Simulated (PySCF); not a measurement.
Spin–spin coupling calculation, with input and output: C6H3Cl2F

- system: C6H3Cl2F
- method: PBE0/pcSseg-1 indirect spin-spin coupling, non-relativistic, IEF-PCM cyclohexane (PySCF 2.14.0)

The geometry comes from this level: GFN2-xTB. It belongs to a series of runs on one base structure; here: solvent cyclohexane; PBE0/pcSseg-1.

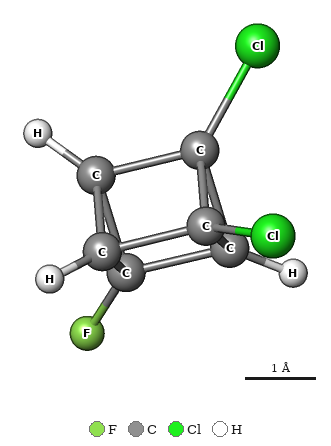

Figure 1. The structure (ball-and-stick view, seen at a tilt).

The input
```
{"job": {"kind": "j", "xc": "PBE0", "basis": "pcSseg-1", "solvent": "cyclohexane"}, "charge": 0, "multiplicity": 1}
F     -0.770049     0.781269    -2.290431
C     -0.369994     0.384945    -1.075864
C      0.346126    -0.906631    -0.641230
C      0.996736    -0.125019     0.484867
Cl     2.518329    -0.344820     1.245971
C      0.280855     1.167714     0.029839
C     -1.062896     0.497643     0.252919
C     -0.340859    -0.791877     0.706799
Cl    -0.835176    -2.015780     1.802446
H      0.685039    -1.766877    -1.184958
H      0.561306     2.200098     0.108672
H     -2.008219     0.918651     0.534943
```

The first line tells a small driver script what to run in PySCF; the rest is the geometry in Å.

Run on 1 CPU thread, shared host.

Launched with:
```bash
OMP_NUM_THREADS=1 python <driver script> task.json out
```

What the program printed
```
coarse grid: 12712 points
cycle   1  E = -1249.6594400289  dE =  2.141e+00  |g| = 4.872e-01  |ddm| = 3.774e+00
cycle   2  E = -1249.6317725706  dE =  2.767e-02  |g| = 6.559e-01  |ddm| = 9.648e-01
cycle   3  E = -1249.7062234526  dE = -7.445e-02  |g| = 7.586e-02  |ddm| = 6.332e-01
cycle   4  E = -1249.7071867407  dE = -9.633e-04  |g| = 3.447e-02  |ddm| = 1.190e-01
cycle   5  E = -1249.7074426408  dE = -2.559e-04  |g| = 8.428e-03  |ddm| = 5.131e-02
cycle   6  E = -1249.7074598328  dE = -1.719e-05  |g| = 1.627e-03  |ddm| = 1.157e-02
cycle   7  E = -1249.7074602445  dE = -4.116e-07  |g| = 5.627e-04  |ddm| = 2.238e-03
final grid: 118464 points
cycle   8  E = -1249.7673172101  dE = -5.765e-05  |g| = 8.359e-03  |ddm| = 7.508e-02
cycle   9  E = -1249.7673008327  dE =  1.638e-05  |g| = 1.210e-02  |ddm| = 2.983e-02
cycle  10  E = -1249.7673319989  dE = -3.117e-05  |g| = 1.365e-03  |ddm| = 1.623e-02
cycle  11  E = -1249.7673322526  dE = -2.537e-07  |g| = 3.183e-04  |ddm| = 1.520e-03
cycle  12  E = -1249.7673322701  dE = -1.745e-08  |g| = 9.243e-05  |ddm| = 4.175e-04
cycle  13  E = -1249.7673322720  dE = -1.884e-09  |g| = 2.556e-05  |ddm| = 1.314e-04
cycle  14  E = -1249.7673322721  dE = -1.232e-10  |g| = 8.661e-06  |ddm| = 2.951e-05
```

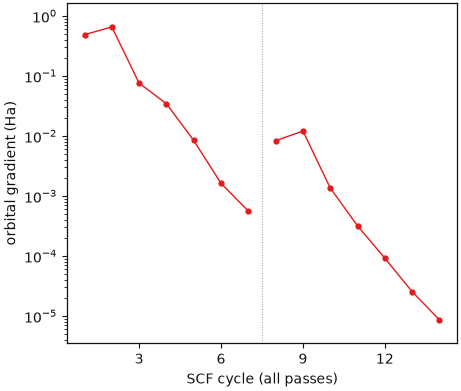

Figure 2. Convergence of the self-consistent field: orbital gradient against the SCF cycle. The dotted line marks the change from a coarse to the final integration grid. The first 7 cycles use a coarse grid, the final grid takes over at cycle 8, and the field converges after 14 cycles in all.

```
converged SCF energy = -1249.7673322721

Indirect spin-spin couplings (Hz)
  i      j    bonds     total        FC       PSO       DSO        SD
  0 F    1 C    1   -298.706  -305.906    -1.761     1.110     7.851
  0 F    2 C    2     29.051    17.354     7.300    -0.041     4.438
  0 F    3 C    3     -6.708    -3.653    -2.870    -0.250     0.065
  0 F    5 C    2     16.573    13.866     2.885    -0.117    -0.061
  0 F    6 C    2     16.579    13.871     2.881    -0.117    -0.056
  0 F    7 C    3     -6.700    -3.647    -2.869    -0.249     0.066
  0 F    9 H    3      5.629     3.146     2.221    -0.539     0.800
  0 F   10 H    3      7.383     5.806     1.987    -0.642     0.232
  0 F   11 H    3      7.396     5.819     1.986    -0.641     0.232
  1 C    9 H    2     -4.393    -4.710     0.406    -0.089         -
  1 C   10 H    2     -3.935    -3.936     0.183    -0.182         -
  1 C   11 H    2     -3.932    -3.933     0.183    -0.182         -
  2 C    9 H    1    179.072   178.217    -0.361     1.217         -
  2 C   10 H    3      0.834     0.849     0.471    -0.486         -
  2 C   11 H    3      0.833     0.849     0.471    -0.486         -
  3 C    9 H    2     -4.527    -4.675     0.269    -0.121         -
  3 C   10 H    2     -4.367    -4.704     0.413    -0.076         -
  3 C   11 H    3      1.827     1.739     0.482    -0.395         -
  5 C    9 H    3      1.063     1.078     0.471    -0.485         -
  5 C   10 H    1    173.943   173.072    -0.298     1.169         -
  5 C   11 H    2     -3.746    -3.921     0.438    -0.263         -
  6 C    9 H    3      1.069     1.083     0.471    -0.485         -
  6 C   10 H    2     -3.749    -3.924     0.438    -0.263         -
  6 C   11 H    1    173.931   173.060    -0.298     1.169         -
  7 C    9 H    2     -4.532    -4.679     0.269    -0.121         -
  7 C   10 H    3      1.815     1.727     0.482    -0.395         -
  7 C   11 H    2     -4.361    -4.698     0.414    -0.076         -
  9 H   10 H    4      1.232     1.447     1.863    -2.079         -
  9 H   11 H    4      1.236     1.452     1.864    -2.080         -
 10 H   11 H    3      5.792     5.823     0.907    -0.937         -
```

Results in brief

```tsv
quantity	value
outcome	converged
total energy	−1249.767332 hartree
HOMO	−7.42 eV
LUMO	0.23 eV
dipole moment	1.20 D
wall time	30 s
peak memory	0.94 GiB
```

Notes

Settings chosen away from the usual ones: solvent cyclohexane; PBE0/pcSseg-1.

Hardware used: one thread of Arm Neoverse V2. The machine was shared with other jobs.
